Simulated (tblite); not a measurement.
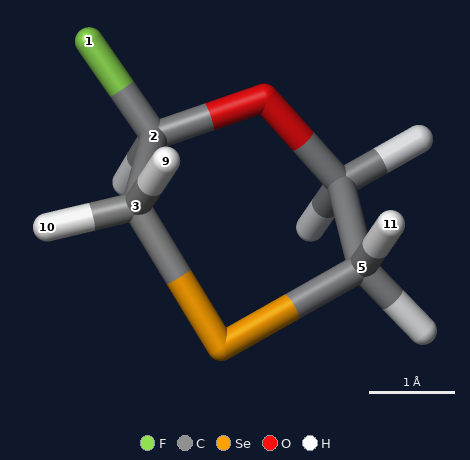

*The starting structure (stick view, seen at a tilt; atoms are numbered from 1 in the order of the input).*

Bond lengths as drawn: C–C 1.52 Å, C–F 1.37 Å, C–H 1.09 to 1.11 Å, C–O 1.39 to 1.41 Å and C–Se 1.96 to 1.97 Å.

# Run report: C₄H₇FOSe, molecular dynamics

The run: molecular dynamics of C₄H₇FOSe. Method and program: GFN2-xTB Langevin dynamics, gas phase (tblite 0.8.0).

## What the program printed
```
t/fs     T/K      E/eV
    0.0   154.9   -655.84057
   25.0    75.3   -655.62411
   50.0   162.3   -655.74502
   75.0    98.0   -655.63622
  100.0   103.3   -655.58808
  125.0   117.5   -655.63867
  150.0   125.1   -655.63877
  175.0   127.2   -655.62936
  200.0   152.3   -655.59080
  225.0   203.0   -655.65338
  250.0   153.1   -655.48852
  275.0   169.8   -655.42076
  300.0   208.6   -655.51368
  325.0   183.6   -655.48526
  350.0   191.7   -655.51116
  375.0   248.0   -655.64555
  400.0   252.3   -655.52289
  425.0   231.6   -655.51228
  450.0   195.6   -655.53038
  475.0   176.0   -655.53591
  500.0   156.1   -655.48997
  525.0   171.6   -655.52218
  550.0   158.0   -655.50225
  575.0   183.7   -655.57006
  600.0   214.5   -655.57734
  625.0   207.8   -655.54010
  650.0   247.8   -655.51991
  675.0   181.8   -655.50142
  700.0   218.5   -655.55375
  725.0   171.0   -655.45792
  750.0   207.5   -655.56555
  775.0   169.7   -655.56502
  800.0   196.9   -655.57852
  825.0   194.7   -655.47178
  850.0   217.3   -655.58558
  875.0   185.5   -655.52402
  900.0   155.8   -655.52422
  925.0   154.0   -655.57975
  950.0   174.0   -655.49526
  975.0   139.5   -655.49598
 1000.0   203.7   -655.53217
```

## Trajectory as extended XYZ (Å, eV, eV/Å), 7 of the 41 frames kept, from step=0 to step=40
```
14
Properties=species:S:1:pos:R:3:forces:R:3 step=0 time_fs=0.0 energy=-655.84057 temperature=154.9
F     1.9870    1.3504   -1.1146   -0.0028   0.0016   0.0020
C     1.0754    0.7871   -0.2681    0.0020   0.0001   0.0009
C     1.4648   -0.6612   -0.0174   -0.0002  -0.0028  -0.0007
Se    0.2281   -1.4173    1.3028    0.0007   0.0052  -0.0026
C    -1.3624   -0.8279    0.3000   -0.0025  -0.0089   0.0011
C    -1.2512    0.6499   -0.0438   -0.0019  -0.0056   0.0028
O    -0.1595    0.9340   -0.8893   -0.0001   0.0036  -0.0012
H     1.1137    1.3707    0.6732    0.0027   0.0014   0.0030
H     1.3935   -1.2327   -0.9444    0.0045  -0.0071  -0.0008
H     2.4756   -0.7214    0.3846   -0.0024   0.0049  -0.0030
H    -1.4235   -1.4313   -0.6070    0.0011  -0.0039  -0.0038
H    -2.2309   -1.0170    0.9293   -0.0049   0.0073   0.0018
H    -1.1782    1.2471    0.8779    0.0023   0.0025   0.0017
H    -2.1332    0.9693   -0.6054    0.0016   0.0017  -0.0011
14
Properties=species:S:1:pos:R:3:forces:R:3 step=7 time_fs=175.0 energy=-655.62936 temperature=127.2
F     1.7144    1.3801   -1.2440    0.2617   0.4072  -0.2122
C     0.9723    0.8154   -0.2436    0.1667  -0.2113  -0.6324
C     1.4794   -0.6134   -0.1383    0.1479   0.4213   1.7797
Se    0.3758   -1.5204    1.2432    0.0448   0.0371  -0.5123
C    -1.3837   -1.0046    0.4788    0.1146   0.4643  -0.3486
C    -1.3910    0.4953    0.1224    0.8873  -0.1327   0.0160
O    -0.3110    0.8695   -0.7441   -1.0666   0.0764  -0.0836
H     1.1688    1.4660    0.6416   -0.3605  -0.4835  -0.0277
H     1.4704   -1.1115   -1.0761   -0.3112  -0.3919  -0.7473
H     2.4977   -0.5905    0.2496    0.0957  -0.1143   0.0385
H    -1.6463   -1.6286   -0.3924    0.2554   0.1837   0.3827
H    -2.0553   -1.1813    1.3098   -0.3639  -0.0924  -0.0223
H    -1.2514    1.0822    1.0361   -0.2965   0.0381   0.2156
H    -2.3166    0.8007   -0.3955    0.4247  -0.2020   0.1540
14
Properties=species:S:1:pos:R:3:forces:R:3 step=13 time_fs=325.0 energy=-655.48526 temperature=183.6
F     1.7313    1.0991   -1.4406    0.0298   0.4505  -0.3707
C     0.9441    0.5727   -0.4654    0.9958  -0.3824   0.9421
C     1.3992   -0.8475   -0.2863    0.2895  -0.4470   1.3055
Se    0.3396   -1.6543    1.2440    0.6976   0.0391  -0.7661
C    -1.3150   -1.2413    0.3480   -0.9412   0.1716   0.0475
C    -1.3560    0.2728    0.0095    0.2753  -0.3265   0.7683
O    -0.3264    0.6508   -0.8833   -2.1600   0.4625  -1.3333
H     1.1400    1.1644    0.4486   -0.0748   0.1595   0.1485
H     1.3996   -1.3226   -1.2605   -0.3211  -0.5522   0.1646
H     2.3812   -0.8691    0.1638    0.5822   0.0352  -0.2457
H    -1.3704   -1.8831   -0.5248    0.1212   0.1547  -0.4716
H    -2.1312   -1.6099    0.9957    0.1586   0.6623  -0.0617
H    -1.1968    0.8470    0.9430   -0.1611  -0.1613   0.0249
H    -2.3254    0.5929   -0.4105    0.5081  -0.2661  -0.1524
14
Properties=species:S:1:pos:R:3:forces:R:3 step=20 time_fs=500.0 energy=-655.48997 temperature=156.1
F     1.7151    1.0626   -1.5054    0.4761  -0.1096   0.1492
C     1.1256    0.5855   -0.3590   -0.6761   1.6214  -0.1449
C     1.5108   -0.8359   -0.1657    0.5882  -0.9145  -0.0586
Se    0.5942   -1.6751    1.3551   -0.1495   0.3820   0.3348
C    -1.2128   -1.0323    0.8435    0.4400   0.6156  -1.2733
C    -1.1704    0.4236    0.3234    1.1280   1.1010   1.4533
O    -0.2195    0.7513   -0.6771   -0.5569  -0.8441   0.0027
H     1.3770    1.3434    0.4443    0.2044  -0.8482  -0.1916
H     1.1349   -1.3941   -1.0454    0.4937   0.2146   0.1631
H     2.6140   -0.9470   -0.0261   -0.8412  -0.0180  -0.1555
H    -1.5450   -1.6727    0.0422    0.0022  -0.3456  -0.5530
H    -1.9137   -1.1941    1.6347   -0.1312   0.3042   0.7201
H    -0.9241    1.1276    1.1993   -0.4319  -0.8033  -0.5922
H    -2.0743    0.7879   -0.1443   -0.5459  -0.3556   0.1458
14
Properties=species:S:1:pos:R:3:forces:R:3 step=27 time_fs=675.0 energy=-655.50142 temperature=181.8
F     1.8182    0.8974   -1.5891   -0.5886  -0.1613   0.4557
C     1.0747    0.5075   -0.4820    1.1099   0.2040   0.4762
C     1.3899   -0.9386   -0.1762    0.7691   0.0836   0.7380
Se    0.5856   -1.4755    1.5322   -0.3609   0.1415  -0.3516
C    -1.1715   -0.7968    0.8634    0.9084  -0.5022   0.6490
C    -1.0287    0.6648    0.4945    1.5373  -1.8712  -1.5641
O    -0.2310    0.7857   -0.7008   -1.0582   0.4651  -0.0821
H     1.4630    1.1120    0.3832   -0.0203   0.0175  -0.3340
H     1.1613   -1.6304   -0.9642   -0.2504  -0.2308  -0.3476
H     2.4430   -0.9553    0.0744    0.5262  -0.2689  -0.3496
H    -1.4145   -1.4879    0.0566   -0.2611   0.3880  -0.0901
H    -1.8207   -0.9022    1.7063   -0.6834  -0.1263   0.3537
H    -0.5774    1.2122    1.2818    0.2707   0.7246   0.8575
H    -1.9631    0.9824    0.1897   -1.8989   1.1364  -0.4111
14
Properties=species:S:1:pos:R:3:forces:R:3 step=33 time_fs=825.0 energy=-655.47178 temperature=194.7
F     1.8796    0.7578   -1.4997    0.0687  -0.2575  -0.1869
C     1.2413    0.3850   -0.3543   -0.1312  -1.5493  -0.6931
C     1.4480   -1.1128   -0.0519   -0.5565  -1.2028  -0.6492
Se    0.6943   -1.5855    1.6830    0.1449   0.2950   0.0356
C    -1.0401   -0.8369    1.1633   -0.1671   0.3038   1.2822
C    -0.9221    0.5589    0.5798   -0.4144   0.0259  -0.6396
O    -0.0865    0.6484   -0.5624   -1.0412   0.2338  -0.2540
H     1.6283    1.0251    0.3933    0.7444   0.6551   1.3856
H     0.9116   -1.8254   -0.7564    0.2702   1.2288   0.2713
H     2.4381   -1.5271   -0.0129    0.8512   0.5518  -0.1324
H    -1.5524   -1.5632    0.5594   -0.2444  -0.1385  -0.3727
H    -1.5074   -0.7365    2.1589   -0.3952  -0.1191  -0.4644
H    -0.5614    1.2074    1.3832    0.0848   0.3123  -0.0636
H    -1.9149    0.9267    0.1945    0.7855  -0.3394   0.4811
14
Properties=species:S:1:pos:R:3:forces:R:3 step=40 time_fs=1000.0 energy=-655.53217 temperature=203.7
F     1.9353    0.9089   -1.2732   -0.7873  -0.0902   0.7837
C     1.1587    0.4621   -0.2111   -0.3592  -0.7753  -0.5766
C     1.6298   -1.0184    0.1022   -0.4388   2.1113   0.5648
Se    0.6880   -1.5039    1.7425    0.1572  -0.2411   0.1658
C    -1.0787   -1.0726    1.0047   -0.7218   0.0651   0.7920
C    -1.1158    0.3797    0.5167    0.8891  -0.4009  -1.0692
O    -0.2199    0.5001   -0.6228    0.8857   0.1063   1.0304
H     1.2887    1.1667    0.6560    0.2174  -0.4837  -0.5688
H     1.2548   -1.6564   -0.6460   -0.3651  -0.7204  -1.0822
H     2.7118   -1.0894    0.1543   -0.0188   0.1031   0.2858
H    -1.3851   -1.8039    0.2444    0.4337   0.3700  -0.1784
H    -1.7848   -1.2597    1.8384    0.2831   0.4020  -0.1696
H    -0.8143    1.1384    1.2571   -0.0979  -0.4299   0.1369
H    -2.1007    0.6358    0.1330   -0.0774  -0.0164  -0.1146
```

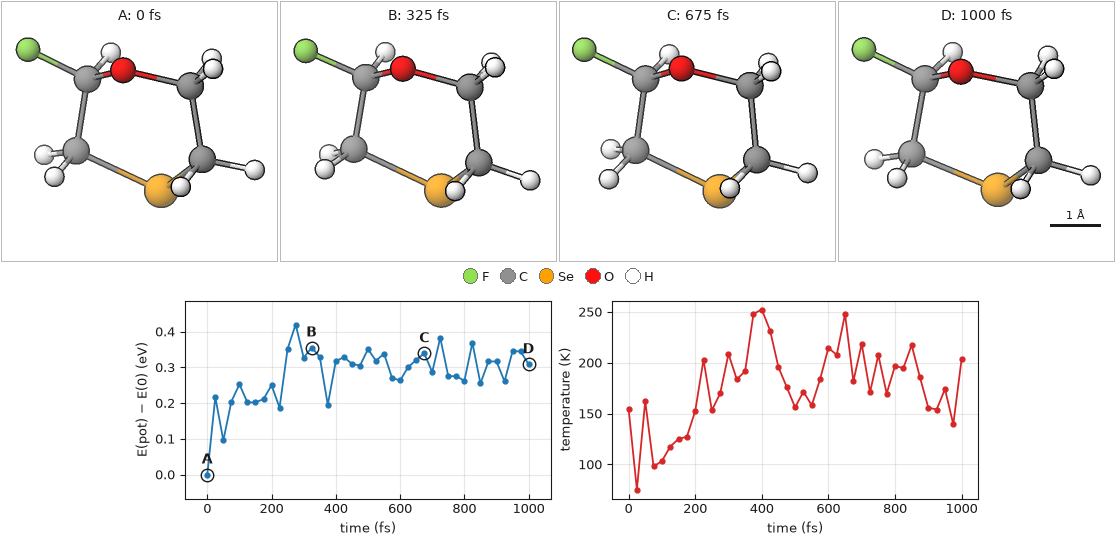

*Frames of the molecular dynamics (ball-and-stick, seen at a tilt) above the curves, on which the letters mark them.*

The trajectory kept here has 41 frames over 1000 fs. The temperature starts at 155 K, ranges from 75 to 252 K and averages 186 K over the second half. The potential energy ends 0.308 eV above its first value. After an unweighted best fit of the last frame on the first, the root-mean-square displacement is 0.08 Å, and H10 has moved furthest (0.15 Å).

This output came from the following input.

## Input
```
{"job": {"kind": "md", "xc": "GFN2-xTB", "basis": "xTB", "temperature": 200, "steps": 2000, "every": 50}, "charge": 0, "multiplicity": 1}
F      1.987027     1.350388    -1.114650
C      1.075432     0.787075    -0.268053
C      1.464819    -0.661208    -0.017397
Se     0.228076    -1.417307     1.302834
C     -1.362427    -0.827913     0.300034
C     -1.251235     0.649869    -0.043823
O     -0.159499     0.934003    -0.889337
H      1.113736     1.370680     0.673205
H      1.393527    -1.232744    -0.944404
H      2.475630    -0.721400     0.384615
H     -1.423496    -1.431265    -0.607011
H     -2.230867    -1.017031     0.929302
H     -1.178203     1.247110     0.877888
H     -2.133196     0.969269    -0.605368
```

The first line tells a small driver script what to run in tblite; the rest is the geometry in Å.

Launch command:
```bash
OMP_NUM_THREADS=1 python <driver script> task.json out
```

## Summary

| quantity | value |
| --- | --- |
| outcome | finished |
| mean temperature over the second half | 186 K |
| trajectory | 41 frames kept, 1000 fs |
| hardware | 1 CPU thread, shared host |
| wall time | 13 s |
| peak memory | 0.18 GiB |

Hardware used: one thread of Intel Xeon 6975P-C. The machine was shared with other jobs.
